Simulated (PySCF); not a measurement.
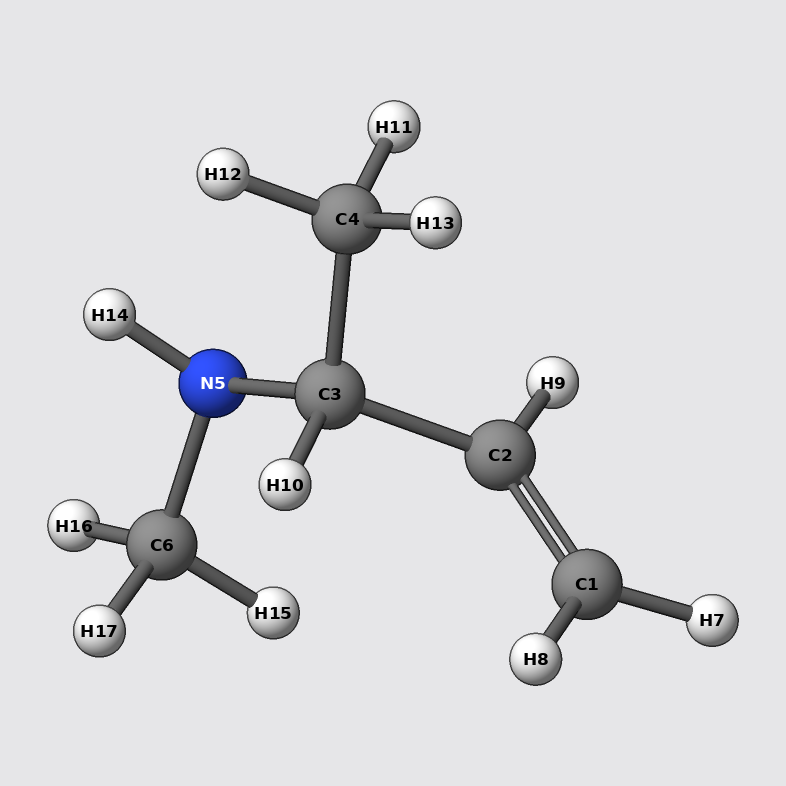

The questions are on isotropic NMR shieldings of the C atoms. The geometry was computed by an optimisation with PBE0-D3(BJ)/def2-SVP. No frequency run is at hand to confirm it as a minimum. Properties computed with GIAO PBE0/pcSseg-1 NMR shielding, non-relativistic, IEF-PCM acetonitrile (PySCF 2.14.0).

Give the isotropic NMR shieldings of the C atoms atom by atom.

| atom | σ (ppm) |
| --- | --- |
| C1 | 61.4 |
| C2 | 27.6 |
| C3 | 122.4 |
| C4 | 159.9 |
| C6 | 148.6 |

Timing: the PBE0/pcSseg-1 NMR shielding run behind this (17 atoms in its input) needed 18 s on one thread (processor not recorded).
